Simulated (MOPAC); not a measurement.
# MNDO run of C2H3BFNO (SMILES FC/N=C1/BO1)

Aim: the vertical ionisation energy of C2H3BFNO at MNDO, from 2 runs. 

The results are computed with MOPAC 23.2.5.

10 further runs of the same task are left out: 1 that didn't finish, 9 set aside as unsound or not needed.

## (1) The molecule

C2H3BFNO: 9 atoms, total charge 0, spin state singlet. As SMILES, `FC/N=C1/BO1`. Geometry: optimised at MNDO. This is one conformer, not always the lowest.

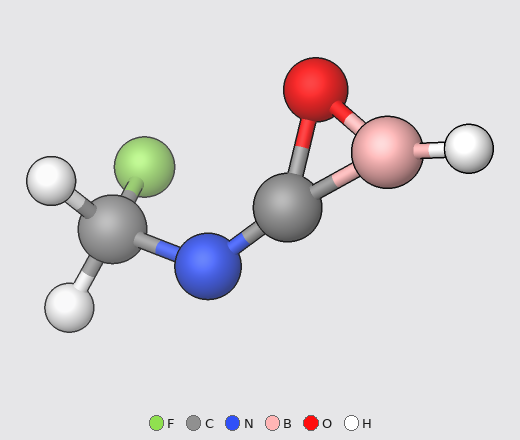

Viewed from a chosen angle; fluorine green, carbon grey, nitrogen blue, boron pink, oxygen red, hydrogen white.

## (2) Vibrational wavenumbers at MNDO

File job.mop:

```
MNDO THERMO FORCE SINGLET AUX(PRECISION=6) T=10M THREADS=1
MNDO frequencies
FCN=C1BO1
F     -0.887203 +1    -1.823599 +1     0.380913 +1
C     -0.369194 +1    -0.925692 +1     1.246227 +1
N      0.609396 +1    -0.039097 +1     0.608444 +1
C      0.477566 +1     0.616044 +1    -0.464398 +1
B      0.508682 +1     1.456696 +1    -1.698672 +1
O     -0.593444 +1     0.724801 +1    -1.433781 +1
H     -1.194900 +1    -0.323412 +1     1.720914 +1
H      0.182270 +1    -1.460818 +1     2.068881 +1
H      0.971102 +1     2.191119 +1    -2.450828 +1
```

Started as:

```
$ mopac job.mop
```

job.out:

```text
MOPAC v23.2.5
MNDO CALCULATION RESULTS
[...]
           Empirical Formula: C2 H3 N O F B  =     9 atoms
      MOLECULAR POINT GROUP   :   C1
[...]
 DIPOLE           X         Y         Z       TOTAL
 POINT-CHG.     1.850     1.661     0.576     2.552
 HYBRID        -0.581    -0.446     0.529     0.904
 SUM            1.269     1.215     1.106     2.076
          GRADIENT NORM =   0.18090
[...]
          ZERO POINT ENERGY      38.661 KCAL/MOL
[...]
 FREQUENCY            51.79         F 1 -- C 2         +26.5% (926.0%)      0.0%
[...]
 FREQUENCY           167.33         C 4 -- O 6         +18.7% (242.8%)      0.1%
[...]
 FREQUENCY          2127.86         N 3 -- C 4         +40.9% ( 90.5%)     99.7%
[...]
 FREQUENCY          3010.24         B 5 -- H 9         +92.6% ( 99.6%)    100.0%
[...]
 FREQUENCY          3168.29         C 2 -- H 7         +63.7% ( 82.2%)     98.8%
[...]
 FREQUENCY          3228.24         C 2 -- H 8         +65.2% ( 80.0%)     98.2%
[...]
   TEMP. (K)   PARTITION FUNCTION   H.O.F.    ENTHALPY  HEAT CAPACITY ENTROPY
                                   KCAL/MOL   CAL/MOLE    CAL/K/MOL  CAL/K/MOL
 298.00  VIB.     0.1685D+02                  1786.9163    11.9476    11.6093
         ROT.     0.1229D+06                   888.2803     2.9808    26.2685
         INT.     0.2071D+07                  2675.1966    14.9284    37.8778
         TRA.     0.7826D+27                  1480.4672     4.9680    39.2959
         TOT.                      -50.260    4155.6638    19.8964    77.1737
 200.00  VIB.     0.6217D+01                   816.9639     7.9084     7.7159
         ROT.     0.6755D+05                   596.1613     2.9808    25.0798
[...]
           FORCE CONSTANT IN CARTESIAN COORDINATES (Millidynes/A)
    ATOM   CHEMICAL       X               Y               Z
   NUMBER   SYMBOL  FORCE CONSTANT  FORCE CONSTANT  FORCE CONSTANT
      1       F       11.160332        1.100541        0.879506
      2       C       12.600337        9.269285        8.942495
      3       N        3.558031       14.287309        6.321428
      4       C        3.634076       13.861598        8.975430
      5       B        3.791638       14.615548        3.331937
      6       O        6.190228        6.546607        4.032874
      7       H        1.621766        2.165693        3.711123
      8       H        1.627760        1.842472        4.123028
      9       H        0.506831        4.424999        0.685736
[...]
 * JOB ENDED NORMALLY *
[...]
```

Wall time 0.08 s (1 thread of Intel Xeon 6975P-C (Granite Rapids), shared host).

## (3) The doublet cation: the energy at MNDO

File run.mop:

```
MNDO DOUBLET CHARGE=1 DISP 1SCF AUX(PRECISION=9) THREADS=1


F     -0.887203 +1    -1.823599 +1     0.380913 +1
C     -0.369194 +1    -0.925692 +1     1.246227 +1
N      0.609396 +1    -0.039097 +1     0.608444 +1
C      0.477566 +1     0.616044 +1    -0.464398 +1
B      0.508682 +1     1.456696 +1    -1.698672 +1
O     -0.593444 +1     0.724801 +1    -1.433781 +1
H     -1.194900 +1    -0.323412 +1     1.720914 +1
H      0.182270 +1    -1.460818 +1     2.068881 +1
H      0.971102 +1     2.191119 +1    -2.450828 +1
```

Started as:

```
$ mopac run.mop
```

run.out:

```text
MOPAC v23.2.5
MNDO CALCULATION RESULTS
[...]
           Empirical Formula: C2 H3 N O F B  =     9 atoms
      MOLECULAR POINT GROUP   :   C1
[...]
     SCF FIELD WAS ACHIEVED
[...]
                              SUM =        186.75382 KCAL/MOL = FINAL HEAT OF FORMATION
          TOTAL ENERGY            =      -1365.84164 EV
          ELECTRONIC ENERGY       =      -3931.62740 EV
          CORE-CORE REPULSION     =       2565.78576 EV
          COSMO AREA              =        117.30 SQUARE ANGSTROMS
          COSMO VOLUME            =        102.19 CUBIC ANGSTROMS
          IONIZATION POTENTIAL    =         17.936164 EV
          ALPHA SOMO LUMO (EV)    =        -18.137 -6.689
          BETA  SOMO LUMO (EV)    =        -17.936 -9.581
          NO. OF ALPHA ELECTRONS  =         16
          NO. OF BETA  ELECTRONS  =         15
          MOLECULAR WEIGHT        =         86.8602         POINT GROUP:  C1
[...]
                             CARTESIAN COORDINATES
   1    F       -0.887203000    -1.823599000     0.380913000
   2    C       -0.369194000    -0.925692000     1.246227000
   3    N        0.609396000    -0.039097000     0.608444000
   4    C        0.477566000     0.616044000    -0.464398000
   5    B        0.508682000     1.456696000    -1.698672000
   6    O       -0.593444000     0.724801000    -1.433781000
   7    H       -1.194900000    -0.323412000     1.720914000
   8    H        0.182270000    -1.460818000     2.068881000
   9    H        0.971102000     2.191119000    -2.450828000
           Empirical Formula: C2 H3 N O F B  =     9 atoms
      MOLECULAR POINT GROUP   :   C1
[...]
              NET ATOMIC CHARGES AND DIPOLE CONTRIBUTIONS
  ATOM NO.   TYPE          CHARGE      No. of ELECS.   s-Pop       p-Pop
    1          F          -0.177060        7.1771     1.89268     5.28438
    2          C           0.352669        3.6473     1.22186     2.42547
    3          N           0.006532        4.9935     1.59774     3.39572
    4          C           0.133167        3.8668     1.25176     2.61507
    5          B           0.289389        2.7106     1.21109     1.49952
    6          O          -0.031604        6.0316     1.85675     4.17485
    7          H           0.122190        0.8778     0.87781
    8          H           0.108891        0.8911     0.89111
    9          H           0.195826        0.8042     0.80417
 DIPOLE           X         Y         Z       TOTAL
 POINT-CHG.     2.170     4.015    -0.029     4.563
 HYBRID         0.026    -0.236     0.265     0.356
 SUM            2.196     3.778     0.236     4.376
[...]
                    (S**2)  =    0.793930
[...]
 * JOB ENDED NORMALLY *
[...]
```

Run time: 0.04 s. Hardware: 1 thread of Intel Xeon 6975P-C (Granite Rapids), shared host.

## (4) Summary of results

At MNDO:

| quantity | value |
| --- | --- |
| run 2, MNDO: heat of formation | -50.3 kcal/mol |
| run 2, MNDO: lowest harmonic wavenumber | 52 cm⁻¹ |
| run 2, MNDO: highest harmonic wavenumber | 3228 cm⁻¹ |
| run 2, MNDO: zero-point energy | 161.8 kJ/mol |
| doublet cation: total energy | -50.19375 Eh |
| doublet cation: HOMO energy (over α and β) | -17.94 eV |
| doublet cation: LUMO energy (over α and β) | -9.58 eV |
| doublet cation: heat of formation | 186.8 kcal/mol |
| doublet cation: ⟨S²⟩ | 0.794 |
| vertical ionisation energy (to the doublet cation) | 10.278 eV |

Removing an electron at fixed nuclei costs 10.28 eV (237 kcal/mol). All 21 modes (run 2, MNDO) are real, so the shape is a minimum at this level.
